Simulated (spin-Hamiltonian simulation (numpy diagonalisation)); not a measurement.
# χT and magnetisation of a spin-3/2 vacancy

Computed from a spin Hamiltonian for a spin-3/2 vacancy in a powder, as isolated centres without exchange between them. Spin S = 3/2; g = 2.0036; D = 113 MHz. χ is taken as moment over field at 1 T.

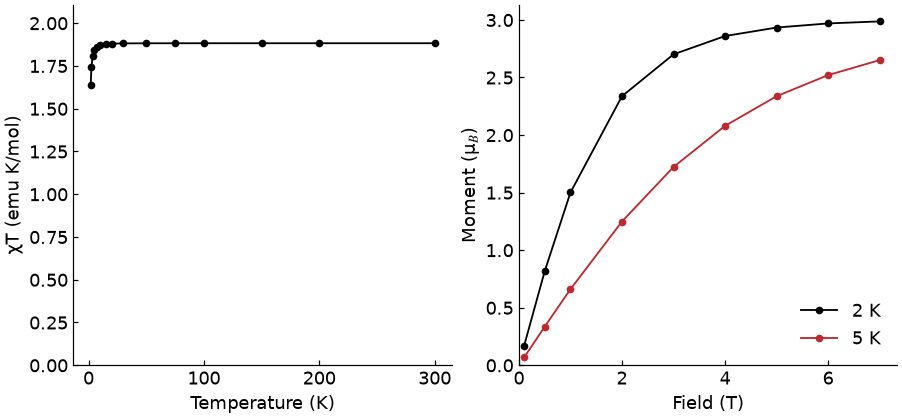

At 300 K χT is 1.882 emu K/mol, an effective moment of 3.88 μ_B. Free spins with S = 3/2 and these g values give the same: N_A μ_B² g² S(S + 1)/3k_B = 1.882. On cooling to 1.8 K it falls by 13 %. The field of 1 T used here begins to saturate the spins at such temperatures, which accounts for it. At 2 K and 7 T the moment is 2.99 μ_B, close to the saturation value g S = 3.01 μ_B.
